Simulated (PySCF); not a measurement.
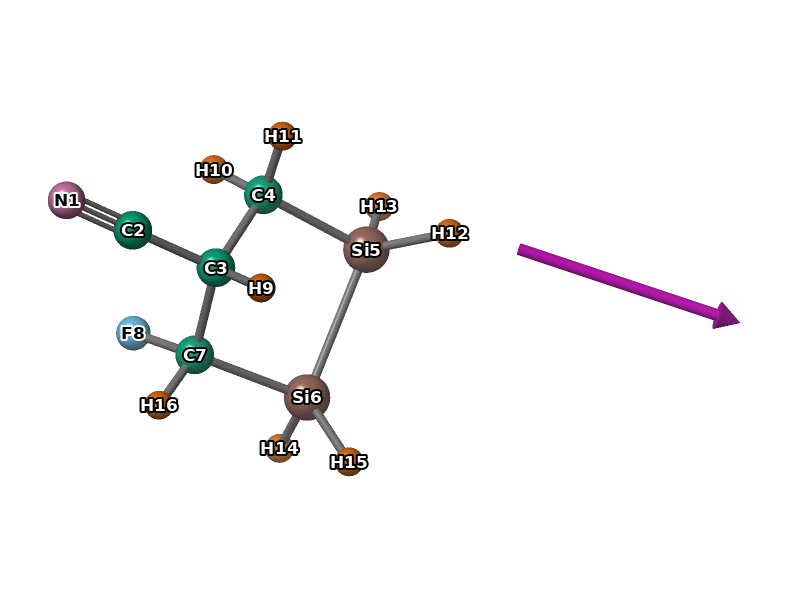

The arrow beside the molecule shows the direction of the dipole moment, from the negative to the positive end (its length means nothing). Computed geometry: GFN2-xTB optimisation. No frequency run is at hand to confirm it as a minimum. Method: ωB97X-D/def2-SVPD, gas phase (PySCF 2.14.0).

**How large is the dipole moment?**

4.90 D; it points from the side of N1 to the side of H12 (the outermost atoms at the two ends).

The geometry is semi-empirical. Around Si such bond lengths and angles can be off by a tenth of an ångström or more and by several degrees, and values that hang on the shape move with them.

Timing: the TDDFT wB97X-D/def2-SVPD run behind this (16 atoms in its input) took 66 s on one thread of Arm Neoverse V2, with a peak memory of 1 GiB. The host was shared with other jobs.
